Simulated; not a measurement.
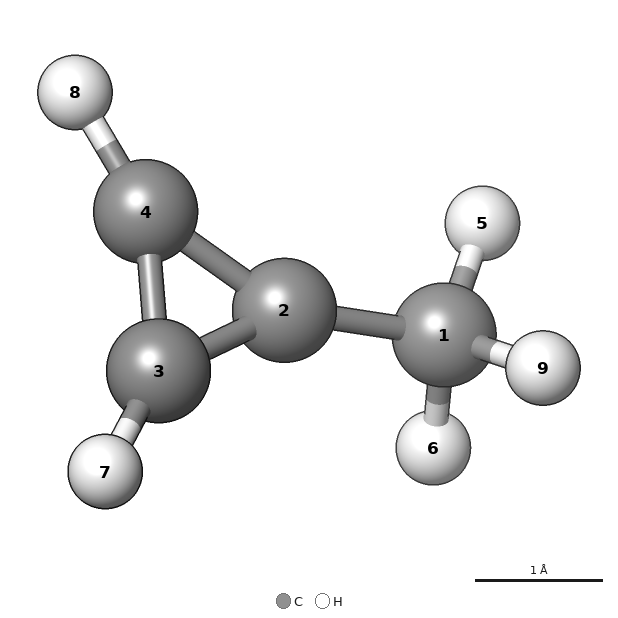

The species has charge +1 and is a spin singlet. Computed geometry: PBE-D4/def2-SVP optimisation. No frequency run is at hand to confirm it as a minimum.

Describe the coordination of atom 1.

C1 has 4 neighbours (C2 at 1.46, H5 at 1.10, H6 at 1.11, H9 at 1.11 Å); the arrangement is tetrahedral.

What is the dihedral angle C1–C2–C3–C4?

180° in size, that is anti.

Timing: the run behind this (9 atoms in its input) took 19 s of wall time on 2 threads of Arm Neoverse V1. The host was shared with other jobs. The program was a development build.
